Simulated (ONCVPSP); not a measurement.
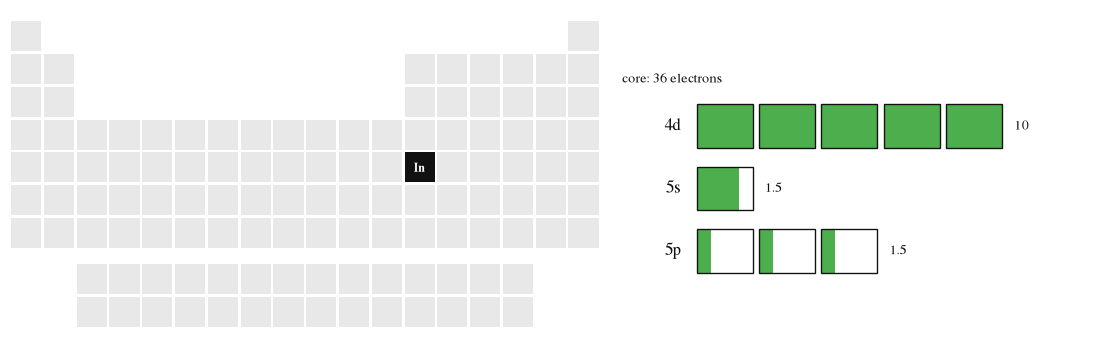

*Left, the place of indium in the periodic table; right, the valence shells of the reference configuration: a box for each of the 2l + 1 orbitals, shaded by the share of the shell that is filled, with the electron count at the right. The shells are those of the unaltered input.*

**In: pseudopotential generation**

Indium (In, Z = 49), core [Kr], reference valence 4d10 5s1.5 5p1.5, valence charge 13. (This line and the method describe the unaltered input from which the odd one was made.) Computed at this level: ONCV potential, PBE, fully relativistic, made with ONCVPSP 4.0.1.

Input file:
```
# ATOM AND REFERENCE CONFIGURATION
# atsym  z   nc   nv     iexc    psfile
  In 49.00    8    3        4      upf
#
#   n    l    f
    1    0    2.00
    2    0    2.00
    2    1    6.00
    3    0    2.00
    3    1    6.00
    3    2   10.00
    4    0    2.00
    4    1    6.00
    4    2   10.00
    5    0    1.50
    5    1    1.50
#
# PSEUDOPOTENTIAL AND OPTIMIZATION
# lmax
    2
#
#   l,   rc,      ep,       ncon, nbas, qcut
    0    1.95    0.00    4    8    3.30
    1    2.05    0.00    4    7    4.00
    2    1.30    0.00    3    8    9.70
#
# LOCAL POTENTIAL
# lloc, lpopt,  rc(5),   dvloc0
    4    5    0.80   25.00
#
# VANDERBILT-KLEINMAN-BYLANDER PROJECTORs
# l, nproj, debl
    0    2    2.70
    1    2    3.60
    2    2    2.10
#
# MODEL CORE CHARGE
# icmod, fcfact, rcfact
    0    0.00    0.00
#
# LOG DERIVATIVE ANALYSIS
# epsh1, epsh2, depsh
   -2.00    5.00    0.02
#
# OUTPUT GRID
# rlmax, drl
    6.00    0.01
#
# TEST CONFIGURATIONS
# ncnf
    4
# nvcnf
#   n    l    f
    3
    4    2   10.00
    5    0    2.00
    5    1    1.00
#
    3
    4    2   10.00
    5    0    2.00
    5    1    0.00
#
    3
    4    2   10.00
    5    0    1.00
    5    1    0.00
#
    3
    4    2   10.00
    5    0    1.00
    5    1    2.00
#
```

Hardware: 1 CPU thread, shared host.

Run as:
```bash
oncvpspr.x < In.dat > In.out
```

The program's output (extracts):
```
ONCVPSP  (Optimized Norm-Conservinng Vanderbilt PSeudopotential)
relativistic version 4.0.1

#   n    l    f        energy (Ha)
    1    0    2.00    -1.0193396D+03
    2    0    2.00    -1.5260699D+02
    2    1    6.00    -1.3456222D+02    -1.4231182D+02
    3    0    2.00    -2.8985394D+01
    3    1    6.00    -2.3432052D+01    -2.4831846D+01
    3    2   10.00    -1.5801796D+01    -1.6088566D+01
    4    0    2.00    -4.4258893D+00
    4    1    6.00    -2.8256331D+00    -3.0699337D+00
    4    2   10.00    -7.0187622D-01    -7.3354806D-01
    5    0    1.50    -3.2046046D-01
    5    1    1.50    -1.0224494D-01    -1.1401393D-01

Reference configufation results
  iterations    21
  all-electron total energy (Ha)   -5.88310872D+03

Begin loop to  construct optimized pseudo wave functions
and semi-local pseudopoentials for all angular momenta

   Wellstate for l =  0  n =  7 kap= -1
     eigenvalue =   2.3795
     asymptotic potential =   2.8795
     half-point radius =  3.8161

Calculating optimized projector #   1

 for l=   0

    Fraction of norm inside rc  0.261861
    Optimizing pswf for qcut=   3.30 a_B^-1,  ecut=   5.46 Ha
    Residual kinetic energy error=  8.47D-04 Ha

    Energy error per electron        Cutoff
         Ha          eV             Ha
         0.01000     0.27211        3.62
         0.00100     0.02721        5.41
         0.00010     0.00272       12.22
         0.00001     0.00027       31.82

Calculating optimized projector #   2

 for l=   0

    Fraction of norm inside rc  0.114595
    Optimizing pswf for qcut=   3.30 a_B^-1,  ecut=   5.46 Ha
    Residual kinetic energy error=  2.92D-02 Ha

    Energy error per electron        Cutoff
         Ha          eV             Ha
         0.01000     0.27211        6.96
         0.00100     0.02721       33.61
         0.00010     0.00272       60.99
         0.00001     0.00027       77.92

   Wellstate for l =  1  n =  7 kap= -2
     eigenvalue =   3.4978
     asymptotic potential =   3.9978
     half-point radius =  3.4660

Calculating optimized projector #   1

 for l=   1

    Fraction of norm inside rc  0.106810
    Optimizing pswf for qcut=   4.01 a_B^-1,  ecut=   8.02 Ha
    Residual kinetic energy error=  3.71D-04 Ha

    Energy error per electron        Cutoff
         Ha          eV             Ha
         0.01000     0.27211        0.97
         0.00100     0.02721        3.99
         0.00010     0.00272       28.53
         0.00001     0.00027       36.12

Calculating optimized projector #   2

 for l=   1

    Fraction of norm inside rc  0.135094
    Optimizing pswf for qcut=   4.01 a_B^-1,  ecut=   8.02 Ha
    Residual kinetic energy error=  5.90D-02 Ha

    Energy error per electron        Cutoff
         Ha          eV             Ha
         0.01000     0.27211       38.20
         0.00100     0.02721       47.96
         0.00010     0.00272       62.50
         0.00001     0.00027       89.15

   Wellstate for l =  1  n =  7 kap=  1
     eigenvalue =   3.4860

Calculating optimized projector #   1

 for l=   1

    Fraction of norm inside rc  0.128961
    Optimizing pswf for qcut=   4.01 a_B^-1,  ecut=   8.02 Ha
    Residual kinetic energy error=  1.28D-04 Ha

    Energy error per electron        Cutoff
         Ha          eV             Ha
         0.01000     0.27211        1.11
         0.00100     0.02721        4.52
         0.00010     0.00272       15.27
         0.00001     0.00027       34.10

Calculating optimized projector #   2

 for l=   1

    Fraction of norm inside rc  0.138027
    Optimizing pswf for qcut=   4.01 a_B^-1,  ecut=   8.02 Ha
    Residual kinetic energy error=  3.21D-02 Ha

    Energy error per electron        Cutoff
         Ha          eV             Ha
         0.01000     0.27211       23.07
         0.00100     0.02721       46.02
         0.00010     0.00272       54.04
         0.00001     0.00027       81.67

   Wellstate for l =  2  n =  5 kap= -3
     eigenvalue =   1.3981
     asymptotic potential =   1.8981
     half-point radius =  2.4597

Calculating optimized projector #   1

 for l=   2

    Fraction of norm inside rc  0.662418
    Optimizing pswf for qcut=   9.71 a_B^-1,  ecut=  47.12 Ha
    Residual kinetic energy error=  1.12D-05 Ha

    Energy error per electron        Cutoff
         Ha          eV             Ha
         0.01000     0.27211       29.58
         0.00100     0.02721       36.70
         0.00010     0.00272       42.18
         0.00001     0.00027       48.77

Calculating optimized projector #   2

 for l=   2

    Fraction of norm inside rc  0.132659
    Optimizing pswf for qcut=   9.71 a_B^-1,  ecut=  47.12 Ha
    Residual kinetic energy error=  1.28D-05 Ha

    Energy error per electron        Cutoff
         Ha          eV             Ha
         0.01000     0.27211       28.61
         0.00100     0.02721       36.43
         0.00010     0.00272       42.43
         0.00001     0.00027       48.32

   Wellstate for l =  2  n =  5 kap=  2
     eigenvalue =   1.3665

Calculating optimized projector #   1

 for l=   2

    Fraction of norm inside rc  0.674581
    Optimizing pswf for qcut=   9.71 a_B^-1,  ecut=  47.12 Ha
    Residual kinetic energy error=  1.30D-05 Ha

    Energy error per electron        Cutoff
         Ha          eV             Ha
         0.01000     0.27211       29.94
         0.00100     0.02721       37.00
         0.00010     0.00272       42.46
         0.00001     0.00027       49.49

Calculating optimized projector #   2

 for l=   2

    Fraction of norm inside rc  0.131305
    Optimizing pswf for qcut=   9.71 a_B^-1,  ecut=  47.12 Ha
    Residual kinetic energy error=  1.48D-05 Ha

    Energy error per electron        Cutoff
         Ha          eV             Ha
         0.01000     0.27211       28.93
         0.00100     0.02721       36.73
         0.00010     0.00272       42.72
         0.00001     0.00027       48.78

Construct Vanderbilt / Kleinmman-Bylander projectors

B matrix Hermiticity error, ll=  0  kap= -1
   1   2   -1.6954D-04

  Orthonormal projector coefficients  9.3795E+00  1.1290E+00

B matrix Hermiticity error, ll=  1  kap= -2
   1   2   -1.5701D-04

  Orthonormal projector coefficients  9.4515E+00  1.6043E+00

B matrix Hermiticity error, ll=  1  kap=  1
   1   2   -1.6814D-04

  Orthonormal projector coefficients  8.3000E+00  1.2306E+00

B matrix Hermiticity error, ll=  2  kap= -3
   1   2    3.7948D-04

  Orthonormal projector coefficients -4.9625E+00  1.4442E+00

B matrix Hermiticity error, ll=  2  kap=  2
   1   2    3.8775D-04

  Orthonormal projector coefficients -4.8638E+00  1.8311E+00

 Orthonormal scalar projector coefficients, l =  1
  9.0295E+00  1.4900E+00  2.5782E-02  2.1614E-03

 Orthonormal spin-orbit projector coefficients, l =  1
  1.3327E+00 -4.1800E-01  1.4052E-01 -3.8314E-02

 Orthonormal scalar projector coefficients, l =  2
 -4.9196E+00  1.5944E+00  2.0944E-03 -1.0523E-03

 Orthonormal spin-orbit projector coefficients, l =  2
 -2.2892E-01  6.0209E-02 -3.9642E-02  1.4062E-02

Pseudoatom total energy  -56.292125

Diagnostic tests using Vanderbilt-Kleinman-Bylander pseudopotentials
  relativistic with J = L +/- 1/2 projectors

   l  kap   rcore       rmatch      e in        delta e    norm test   slope test

   0  -1   1.9519502   2.0112156  -0.3204605  -0.0000011   0.9999851   0.9999758
   0  -1   1.9519502   2.0112156   2.3795395   0.0000014   1.0002210   1.0002210

   1  -2   2.0599209   2.1224646  -0.1022449   0.0000003   1.0000118   1.0000066
   1   1   2.0599209   2.1224646  -0.1140139   0.0000031   1.0000208   1.0000189
   1  -2   2.0599209   2.1224646   3.4977551   0.0000131   0.9994772   0.9994772
   1   1   2.0599209   2.1224646   3.4671469   0.0000579   0.9836692   0.9836692

   2  -3   1.3073866   1.3470817  -0.7018762  -0.0000435   1.0001404   1.0001636
   2   2   1.3073866   1.3470817  -0.7335481  -0.0000087   1.0001550   1.0001117
   2  -3   1.3073866   1.3470817   1.3981238   0.0000350   1.0003719   1.0003719
   2   2   1.3073866   1.3470817   1.3865582   0.0000486   1.0003664   1.0003664

Diagnostic tests using Vanderbilt-Kleinman-Bylander pseudopotentials
  relativistic with scalar and spin-orbit non-local projectors

   l  kap   rcore       rmatch      e in        delta e    norm test   slope test

   0  -1   1.9519502   2.0112156  -0.3204605  -0.0000011   0.9999851   0.9999758
   0  -1   1.9519502   2.0112156   2.3795395   0.0000014   1.0002210   1.0002210

   1  -2   2.0599209   2.1224646  -0.1022449   0.0000002   1.0000116   1.0000067
   1   1   2.0599209   2.1224646  -0.1140139   0.0000031   1.0000206   1.0000190
   1  -2   2.0599209   2.1224646   3.4977551  -0.0000543   0.9997093   0.9997093
   1   1   2.0599209   2.1224646   3.4671469  -0.0000524   0.9879084   0.9879084

   2  -3   1.3073866   1.3470817  -0.7018762  -0.0006672   1.0001901   0.9994900
   2   2   1.3073866   1.3470817  -0.7335481  -0.0006434   1.0002103   0.9994748
   2  -3   1.3073866   1.3470817   1.3981238  -0.0008490   1.0002887   1.0002887
   2   2   1.3073866   1.3470817   1.3865582  -0.0008140   1.0002754   1.0002754

Ghost test for J = L + 1/2

 Testing for bound ghosts
   n   l    E NL Schr. Eq   E Basis Diag.   E Cutoff

   1   0       -0.320462       -0.313543     68.27

   2   1       -0.102245       -0.073705     51.75

   3   2       -0.701920       -0.699459    201.60

 Testing for highly-localized positive-energy ghosts
       l    <radius>/rc     E Basis Diag.   E Cutoff

       0        0.277462        0.144800     68.27  WARNING - GHOST(+)

       1        0.349657        3.241081     51.75  WARNING - GHOST(+)

Ghost test for J = L - 1/2

 Testing for bound ghosts
   n   l    E NL Schr. Eq   E Basis Diag.   E Cutoff

   1   0       -0.320462       -0.313543     68.27

   2   1       -0.114011       -0.089895     51.75

   3   2       -0.733557       -0.731387    201.60

 Testing for highly-localized positive-energy ghosts
       l    <radius>/rc     E Basis Diag.   E Cutoff

       0        0.277462        0.144800     68.27  WARNING - GHOST(+)

       1        0.330962        3.461110     51.75  WARNING - GHOST(+)

Test configuration 0

   n   l kap    f        eae           eps        diff
   1   0  -1  2.0000-1019.33961155
   2   0  -1  2.0000 -152.60699409
   2   1  -2  4.0000 -134.56221825
   2   1   1  2.0000 -142.31182430
   3   0  -1  2.0000  -28.98539409
   3   1  -2  4.0000  -23.43205227
   3   1   1  2.0000  -24.83184584
   3   2  -3  6.0000  -15.80179631
   3   2   2  4.0000  -16.08856637
   4   0  -1  2.0000   -4.42588929
   4   1  -2  4.0000   -2.82563312
   4   1   1  2.0000   -3.06993371
   4   2  -3  6.0000   -0.70187622   -0.70191967   -4.35E-05
   4   2   2  4.0000   -0.73354806   -0.73355676   -8.70E-06
   5   0  -1  1.5000   -0.32046046   -0.32046158   -1.13E-06
   5   1  -2  1.0000   -0.10224494   -0.10224469    2.51E-07
   5   1   1  0.5000   -0.11401393   -0.11401079    3.14E-06

    Total energies and differences
      AE_ref= -5.88310872E+03  AE_tst= -5.88310872E+03  dif=  0.00E+00
      PS_ref= -5.62921248E+01  PS_tst= -5.62921248E+01  dif=  7.82E-14
      PSP excitation error= -7.82E-14

Test configuration 1

   n   l kap    f        eae           eps        diff
   1   0  -1  2.0000-1019.30783903
   2   0  -1  2.0000 -152.57609617
   2   1  -2  4.0000 -134.53133062
   2   1   1  2.0000 -142.28092295
   3   0  -1  2.0000  -28.95414267
   3   1  -2  4.0000  -23.40080942
   3   1   1  2.0000  -24.80060664
   3   2  -3  6.0000  -15.77061995
   3   2   2  4.0000  -16.05739368
   4   0  -1  2.0000   -4.39424700
   4   1  -2  4.0000   -2.79399596
   4   1   1  2.0000   -3.03829817
   4   2  -3  6.0000   -0.67143675   -0.67170853   -2.72E-04
   4   2   2  4.0000   -0.70301751   -0.70325997   -2.42E-04
   5   0  -1  2.0000   -0.30161111   -0.30166771   -5.66E-05
   5   1  -2  0.6667   -0.08918628   -0.08919493   -8.65E-06
   5   1   1  0.3333   -0.10017406   -0.10018490   -1.08E-05

    Total energies and differences
      AE_ref= -5.88310872E+03  AE_tst= -5.88321451E+03  dif= -1.06E-01
      PS_ref= -5.62921248E+01  PS_tst= -5.63979264E+01  dif= -1.06E-01
      PSP excitation error=  1.27E-05

Test configuration 2

   n   l kap    f        eae           eps        diff
   1   0  -1  2.0000-1019.58392729
   2   0  -1  2.0000 -152.85071147
   2   1  -2  4.0000 -134.80609817
   2   1   1  2.0000 -142.55574566
   3   0  -1  2.0000  -29.22855440
   3   1  -2  4.0000  -23.67522972
   3   1   1  2.0000  -25.07503402
   3   2  -3  6.0000  -16.04497119
   3   2   2  4.0000  -16.33174624
   4   0  -1  2.0000   -4.66870232
   4   1  -2  4.0000   -3.06863485
   4   1   1  2.0000   -3.31287908
   4   2  -3  6.0000   -0.94531589   -0.94442557    8.90E-04
   4   2   2  4.0000   -0.97699404   -0.97604271    9.51E-04
   5   0  -1  2.0000   -0.54841663   -0.54833130    8.53E-05
   5   1  -2  0.0000   -0.30505777   -0.30505777    0.00E+00
   5   1   1  0.0000   -0.32069046   -0.32069046    0.00E+00

    Total energies and differences
      AE_ref= -5.88310872E+03  AE_tst= -5.88301701E+03  dif=  9.17E-02
      PS_ref= -5.62921248E+01  PS_tst= -5.62004567E+01  dif=  9.17E-02
      PSP excitation error=  4.06E-05

Test configuration 3

psatom_r: WARNING lschvkbb convergence error n,l,kap,iter=   1   0  -1


ea(ii),et,emin,emax -5.884341E-01 -6.009834E-01 -6.009834E-01 -6.009834E-01

psatom_r: WARNING lschvkbb convergence error n,l,kap,iter=   3   2  -3


ea(ii),et,emin,emax -1.015904E+00 -9.143138E-01 -9.143138E-01 -9.143138E-01

psatom_r: WARNING lschvkbb convergence error n,l,kap,iter=   1   0  -1


ea(ii),et,emin,emax -5.884341E-01 -6.472775E-01 -6.472775E-01 -6.472775E-01

psatom_r: WARNING lschvkbb convergence error n,l,kap,iter=   3   2  -3


ea(ii),et,emin,emax -1.015904E+00 -9.143138E-01 -9.143138E-01 -9.143138E-01

psatom_r: WARNING lschvkbb convergence error n,l,kap,iter=   1   0  -1


ea(ii),et,emin,emax -5.884341E-01 -6.472775E-01 -6.472775E-01 -6.472775E-01

psatom_r: WARNING lschvkbb convergence error n,l,kap,iter=   2   1  -2


ea(ii),et,emin,emax -3.181210E-01 -2.863089E-01 -2.863089E-01 -2.863089E-01
run_config_r: WARNING for fully non-local PS atom,
 WARNING no output for configuration 4

Test configuration 4

   n   l kap    f        eae           eps        diff
   1   0  -1  2.0000-1019.36971558
   2   0  -1  2.0000 -152.63623426
   2   1  -2  4.0000 -134.59144267
   2   1   1  2.0000 -142.34106125
   3   0  -1  2.0000  -29.01500374
   3   1  -2  4.0000  -23.46165262
   3   1   1  2.0000  -24.86144245
   3   2  -3  6.0000  -15.83133045
   3   2   2  4.0000  -16.11809674
   4   0  -1  2.0000   -4.45587879
   4   1  -2  4.0000   -2.85560163
   4   1   1  2.0000   -3.09990573
   4   2  -3  6.0000   -0.73061266   -0.73043320    1.79E-04
   4   2   2  4.0000   -0.76237593   -0.76215702    2.19E-04
   5   0  -1  1.0000   -0.33786538   -0.33779674    6.86E-05
   5   1  -2  1.3333   -0.11439619   -0.11438218    1.40E-05
   5   1   1  0.6667   -0.12688083   -0.12685681    2.40E-05

    Total energies and differences
      AE_ref= -5.88310872E+03  AE_tst= -5.88300030E+03  dif=  1.08E-01
      PS_ref= -5.62921248E+01  PS_tst= -5.61837185E+01  dif=  1.08E-01
      PSP excitation error=  1.19E-05
```

Outcome:

- outcome: generated
- ghost flags of the generator: 0 GHOST(-), 4 GHOST(+)
- largest excitation error printed: 1.1 meV
- wall time: 4.5 s

What is odd here:

The input is odd on purpose: dvloc0 set to 25.00 Ha. The program ran to the end. The all-electron atom is untouched: its total energy equals that from the unaltered input (−5883.1087 Ha). The pseudo-atom's total energy moves by +0.00021 Ha, so the potential, or the configuration in which it is tested, is another one. Warnings of the program, in the generation or the tests: psatom_r: WARNING lschvkbb convergence error n,l,kap,iter= 1 0 -1; psatom_r: WARNING lschvkbb convergence error n,l,kap,iter= 2 1 -2; psatom_r: WARNING lschvkbb convergence error n,l,kap,iter= 3 2 -3.
